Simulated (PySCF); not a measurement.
## Electronic structure of C₄H₆GeO (SMILES [GeH3][c]1ccco1) in real space

```tsv
atom	x (Å)	y (Å)	z (Å)
Ge	2.1616	0.0513	-0.2297
C	0.2470	0.0117	-0.0048
C	-0.6114	-0.0732	1.0549
C	-1.9179	-0.0681	0.5159
C	-1.7619	0.0196	-0.8329
O	-0.4638	0.0677	-1.1563
H	2.4778	0.8538	-1.4428
H	2.7135	-1.3253	-0.4097
H	2.8088	0.6561	0.9690
H	-0.3380	-0.1300	2.0902
H	-2.8416	-0.1224	1.0556
H	-2.4729	0.0581	-1.6354
```

Geometry: GFN2-xTB.

Method: PBE0/def2-SVPD, SCF density, gas phase in PySCF 2.14.0.

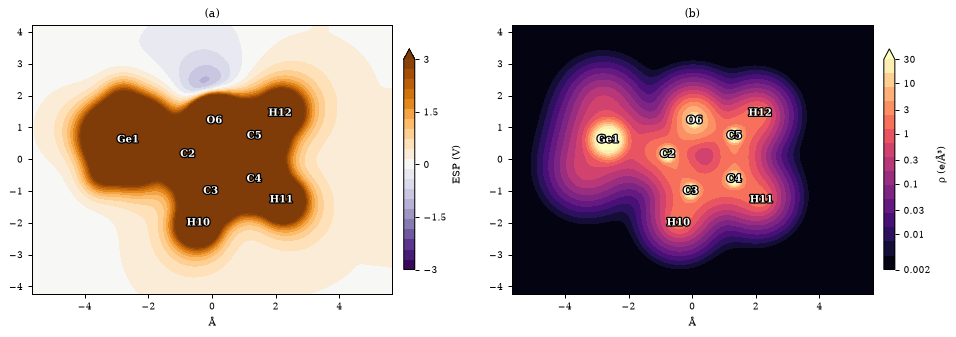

Figure 1. (a) molecular electrostatic potential; (b) electron density on the plane of atoms C3, C4 and H11.

Q: Interpret the plot.

A: Atoms in the plane: Ge, C, O and H. C–O (1.34 Å): the density is about 2.4 e/Å³ at the midpoint. C–C (1.36 Å): the density is about 2.2 e/Å³ at the midpoint. C–Ge (1.93 Å): ρ at the midpoint is about 0.91 e/Å³. C–H (1.07 Å): the density is about 2 e/Å³ at the midpoint. C–C (1.41 Å): ρ is about 2 e/Å³ halfway. In this plane, outside the dense part of the molecule, the potential is most negative (−1.0 V) near O6.

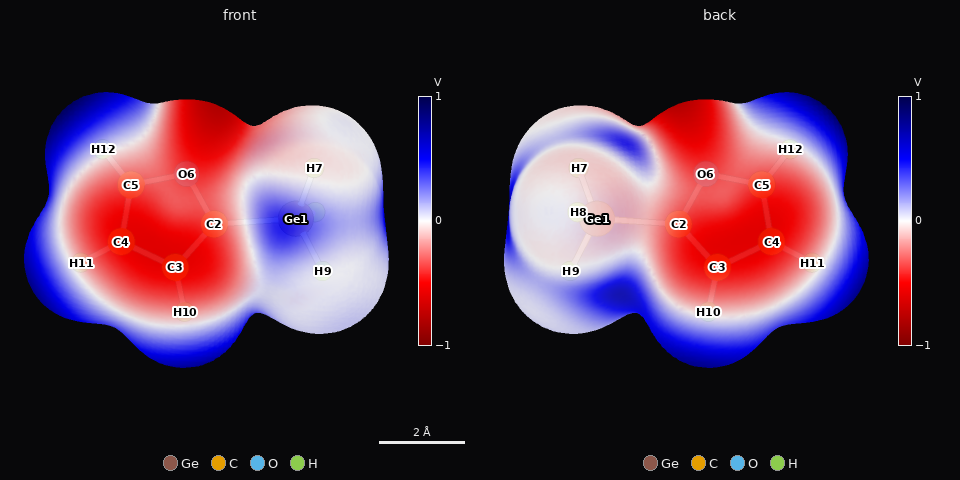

Figure 2. The molecular electrostatic potential painted on the density surface at 0.001 e/bohr³, seen from the front and from behind; red is negative and blue positive.

Q: Which sites attract a positive test charge, and which a negative one?

A: A positive charge is drawn to the negative regions and a negative charge to the positive ones. The most negative region (about −0.7 V) lies over O6, the most positive (about +0.9 V) over H12.

Time and hardware: the TDDFT PBE0/def2-SVPD run behind this (12 atoms in its input) needed 27 s (wall time) on one thread of Arm Neoverse V2, with a peak memory of 0.77 GiB. The host was shared, so the time is rough.
